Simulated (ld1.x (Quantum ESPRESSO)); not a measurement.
Pseudopotential generation for Ce

System: cerium (Ce, Z = 58), core [Kr] 4d10 4f1, reference valence 5s2 5p6 5d1 6s1 6p1, valence charge 11.
Method: ultrasoft potential, PBE, fully relativistic, made with ld1.x (Quantum ESPRESSO) 7.5.

The input:
```
 &input
   title='Ce', zed=58., rel=2, dft='PBE', iswitch=3,
   config='[Xe] 4f1 5d1 6s1 6p1', rel_dist='average',
   nld=5, rlderiv=4.60, eminld=-5.0, emaxld=5.0, deld=0.02
 /
 &inputp
   pseudotype=3, tm=.true., lloc=-1, rcloc=2.00,
   nlcc=.true., rcore=1.50,
   which_augfun='PSQ', rmatch_augfun_nc=.true.,
   file_pseudopw='Ce.UPF', file_wfcaegen='ae.wfc', file_wfcncgen='nc.wfc', file_beta='beta', file_chi='chi', file_wfcusgen='us.wfc'
 /
6
5S  1  0   2.00   0.00  2.20  2.45  0.0
6S  2  0   1.00   0.00  2.20  2.45  0.0
5P  2  1   6.00   0.00  2.30  2.60  0.0
6P  3  1   1.00   0.00  2.30  2.60  0.0
5D  3  2   1.00   0.00  3.20  4.25  0.0
5D  3  2   0.00   0.85  3.20  4.25  0.0
 &test
   configts(1)='5s2 5p6 5d1 6s1 6p1'
 /
```

Command:
```bash
ld1.x < Ce.in > Ce.out
```

The program's output:
```
     Program LD1 v.7.5
     --------------------------- All-electron run ----------------------------

     Ce
     dirac relativistic calculation

     atomic number is 58.00
     dft =PBE   lsd =0 sic =0 latt =0  beta=0.20 tr2=1.0E-14
     Exchange-correlation= PBE
                           (   1   4   3   4   0   0   0)
     mesh =1255 r(mesh) = 100.94310 a.u. xmin = -7.00 dx = 0.01250
     1 Ry =  13.60569312 eV, c = 137.03599908

     n l j   nl                  e(Ry)          e(Ha)          e(eV)
     Spin orbit split results
     1 0 0.5 1S 1( 2.00)     -2957.3763     -1478.6882    -40237.1548
     2 0 0.5 2S 1( 2.00)      -473.3867      -236.6934     -6440.7545
     2 1 0.5 2P 1( 2.00)      -446.9245      -223.4622     -6080.7172
     2 1 1.5 2P 1( 4.00)      -414.0997      -207.0498     -5634.1133
     3 0 0.5 3S 1( 2.00)      -102.0027       -51.0013     -1387.8173
     3 1 0.5 3P 1( 2.00)       -90.8029       -45.4015     -1235.4366
     3 1 1.5 3P 1( 4.00)       -84.3522       -42.1761     -1147.6701
     4 0 0.5 4S 1( 2.00)       -20.7070       -10.3535      -281.7333
     4 1 0.5 4P 1( 2.00)       -16.5479        -8.2740      -225.1462
     4 1 1.5 4P 1( 4.00)       -15.1626        -7.5813      -206.2978
     3 2 1.5 3D 1( 4.00)       -64.7827       -32.3914      -881.4138
     3 2 2.5 3D 1( 6.00)       -63.3976       -31.6988      -862.5687
     5 0 0.5 5S 1( 2.00)        -3.0626        -1.5313       -41.6682
     5 1 0.5 5P 1( 2.00)        -1.9290        -0.9645       -26.2458
     5 1 1.5 5P 1( 4.00)        -1.7268        -0.8634       -23.4939
     4 2 1.5 4D 1( 4.00)        -8.3374        -4.1687      -113.4359
     4 2 2.5 4D 1( 6.00)        -8.0947        -4.0473      -110.1336
     4 3 2.5 4F 1( 0.43)        -0.4916        -0.2458        -6.6885
     4 3 3.5 4F 1( 0.57)        -0.4672        -0.2336        -6.3559
     5 2 1.5 5D 1( 0.40)        -0.2997        -0.1499        -4.0778
     5 2 2.5 5D 1( 0.60)        -0.2839        -0.1420        -3.8631
     6 0 0.5 6S 1( 1.00)        -0.3207        -0.1604        -4.3638
     6 1 0.5 6P 1( 0.33)        -0.1471        -0.0735        -2.0008
     6 1 1.5 6P 1( 0.67)        -0.1327        -0.0663        -1.8051
     Averaged results
     1 0     1S 1( 2.00)     -2957.3763     -1478.6882    -40237.1548
     2 0     2S 1( 2.00)      -473.3867      -236.6934     -6440.7545
     2 1     2P 1( 6.00)      -425.0413      -212.5206     -5782.9813
     3 0     3S 1( 2.00)      -102.0027       -51.0013     -1387.8173
     3 1     3P 1( 6.00)       -86.5024       -43.2512     -1176.9256
     4 0     4S 1( 2.00)       -20.7070       -10.3535      -281.7333
     4 1     4P 1( 6.00)       -15.6244        -7.8122      -212.5806
     3 2     3D 1(10.00)       -63.9517       -31.9758      -870.1067
     5 0     5S 1( 2.00)        -3.0626        -1.5313       -41.6682
     5 1     5P 1( 6.00)        -1.7942        -0.8971       -24.4112
     4 2     4D 1(10.00)        -8.1918        -4.0959      -111.4545
     4 3     4F 1( 1.00)        -0.4776        -0.2388        -6.4985
     5 2     5D 1( 1.00)        -0.2902        -0.1451        -3.9490
     6 0     6S 1( 1.00)        -0.3207        -0.1604        -4.3638
     6 1     6P 1( 1.00)        -0.1375        -0.0687        -1.8703

     final scf error:  1.7E-15 reached in  26 iterations

     Etot =  -17730.195448 Ry,   -8865.097724 Ha, -241231.598277 eV

     Ekin =   19023.605786 Ry,    9511.802893 Ha,  258829.342412 eV
     Encl =  -43183.007628 Ry,  -21591.503814 Ha, -587534.749912 eV
     Eh   =    6849.236096 Ry,    3424.618048 Ha,   93188.604447 eV
     Exc  =    -420.029702 Ry,    -210.014851 Ha,   -5714.795224 eV

     normalization and overlap integrals

     s(1S/1S) =  1.000000  <r> =   0.0246  <r2> =    0.0008  r(max) =   0.0158
     s(2S/2S) =  1.000000  <r> =   0.1047  <r2> =    0.0130  r(max) =   0.0887
     s(2P/2P) =  1.000000  <r> =   0.0879  <r2> =    0.0095  r(max) =   0.0682
     s(2P/2P) =  1.000000  <r> =   0.0942  <r2> =    0.0108  r(max) =   0.0735
     s(3S/3S) =  1.000000  <r> =   0.2783  <r2> =    0.0886  r(max) =   0.2534
     s(3P/3P) =  1.000000  <r> =   0.2681  <r2> =    0.0835  r(max) =   0.2410
     s(3P/3P) =  1.000000  <r> =   0.2802  <r2> =    0.0911  r(max) =   0.2534
     s(4S/4S) =  1.000000  <r> =   0.6373  <r2> =    0.4583  r(max) =   0.5928
     s(4P/4P) =  1.000000  <r> =   0.6561  <r2> =    0.4896  r(max) =   0.6002
     s(4P/4P) =  1.000000  <r> =   0.6833  <r2> =    0.5308  r(max) =   0.6232
     s(3D/3D) =  1.000000  <r> =   0.2513  <r2> =    0.0746  r(max) =   0.2049
     s(3D/3D) =  1.000000  <r> =   0.2552  <r2> =    0.0767  r(max) =   0.2074
     s(5S/5S) =  1.000000  <r> =   1.5176  <r2> =    2.5865  r(max) =   1.3697
     s(5P/5P) =  1.000000  <r> =   1.7013  <r2> =    3.2768  r(max) =   1.4949
     s(5P/5P) =  1.000000  <r> =   1.7822  <r2> =    3.5979  r(max) =   1.5715
     s(4D/4D) =  1.000000  <r> =   0.7387  <r2> =    0.6330  r(max) =   0.6470
     s(4D/4D) =  1.000000  <r> =   0.7484  <r2> =    0.6495  r(max) =   0.6551
     s(4F/4F) =  1.000000  <r> =   1.0943  <r2> =    1.5856  r(max) =   0.7061
     s(4F/4F) =  1.000000  <r> =   1.1065  <r2> =    1.6250  r(max) =   0.7061
     s(5D/5D) =  1.000000  <r> =   2.8207  <r2> =    9.5523  r(max) =   2.1214
     s(5D/5D) =  1.000000  <r> =   2.8851  <r2> =   10.0069  r(max) =   2.1480
     s(6S/6S) =  1.000000  <r> =   4.2793  <r2> =   20.7006  r(max) =   3.6769
     s(6P/6P) =  1.000000  <r> =   5.5300  <r2> =   34.8581  r(max) =   4.6625
     s(6P/6P) =  1.000000  <r> =   5.7942  <r2> =   38.2540  r(max) =   4.9016

     ------------------------ End of All-electron run ------------------------

     --------------------- Generating US pseudopotential ---------------------

      Generating local potential from pseudized AE potential:
      Matching radius rcloc =   2.0000

      Local pseudo, rcloc= 1.993 Estimated cut-off energy=     6.27 Ry

      Computing core charge for nlcc:

       r > 1.51 : true rho core
       r < 1.51 : rho core = a sin(br)/r    a=   2.21  b=   1.83

      Integrated core pseudo-charge :   2.30

     Fully relativistic calculation: |psi|^2

     Wfc 5S LC norm =  0.99979010 SC norm =  0.00020990 missing  0.00000000

     Wfc 6S LC norm =  0.99997310 SC norm =  0.00002601 missing  0.00000089

     Wfc 5P LC norm =  0.99983244 SC norm =  0.00016756 missing  0.00000000

     Wfc 5P LC norm =  0.99984631 SC norm =  0.00015368 missing  0.00000001

     Wfc 6P LC norm =  0.99998474 SC norm =  0.00001517 missing  0.00000009

     Wfc 6P LC norm =  0.99998608 SC norm =  0.00001220 missing  0.00000172

     Wfc 5D LC norm =  0.99993521 SC norm =  0.00006477 missing  0.00000002

     Wfc 5D LC norm =  0.99993791 SC norm =  0.00006144 missing  0.00000065
      Wfc-us  5S rcutus= 2.434  Estimated cut-off energy=     9.36 Ry
      Wfc-us  6S rcutus= 2.434  Estimated cut-off energy=    18.83 Ry
      Wfc-us  5P rcutus= 2.624  Estimated cut-off energy=    12.42 Ry
      Wfc-us  5P rcutus= 2.624  Estimated cut-off energy=    12.30 Ry
      Wfc-us  6P rcutus= 2.624  Estimated cut-off energy=    22.82 Ry
      Wfc-us  6P rcutus= 2.624  Estimated cut-off energy=    22.23 Ry
      Wfc-us  5D rcutus= 4.219  Estimated cut-off energy=     6.65 Ry
      Wfc-us  5D rcutus= 4.219  Estimated cut-off energy=     6.63 Ry
      Wfc-us  5D rcutus= 4.219  Estimated cut-off energy=     6.17 Ry
      Wfc-us  5D rcutus= 4.219  Estimated cut-off energy=     6.13 Ry

     Q pseudized with Bessel functions
     Expected ecutrho=      84.3023 due to l1=  1   l2=  2

 %%%%%%%%%%%%%%%%%%%%%%%%%%%%%%%%%%%%%%%%%%%%%%%%%%%%%%%%%%%%%%%%%%%%%%%%%%%%%%
     Error in routine chargeps (1):
     negative rho
 %%%%%%%%%%%%%%%%%%%%%%%%%%%%%%%%%%%%%%%%%%%%%%%%%%%%%%%%%%%%%%%%%%%%%%%%%%%%%%

     stopping ...
```

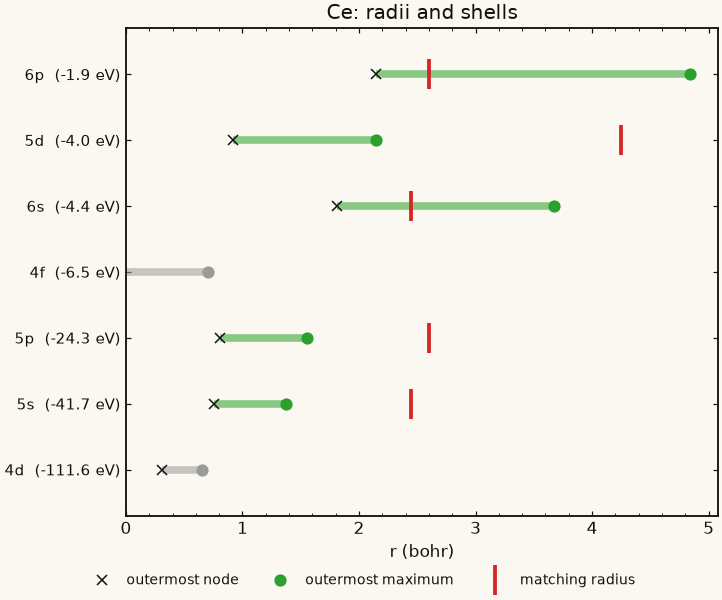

*Outer shells of the all-electron reference atom: each bar runs from the outermost node (or the nucleus) to the outermost maximum of u(r); the tick is the radius chosen for the pseudo-wave. Shells without a tick have no pseudo-wave of their own. Levels, nodes and maxima are from ld1.x, scalar-relativistic.*

- Radii against the shells: 5s: 2.45 bohr, outside the maximum; 5p: 2.60 bohr, outside the maximum; 6s: 2.45 bohr, between node and maximum; 5d: 4.25 bohr, outside the maximum; 6p: 2.60 bohr, between node and maximum.

What the run reported:

- outcome: ended with an error
- hardware: 1 CPU thread, shared host
- wall time: 0.87 s

What went wrong:

The generator stopped with the message “chargeps: negative rho”. In words: the spherical valence density built from the smooth waves and the augmentation charge turned negative at some radius. The open f shell is frozen into the core, so the potential fits one valence alone and carries no f magnetism.
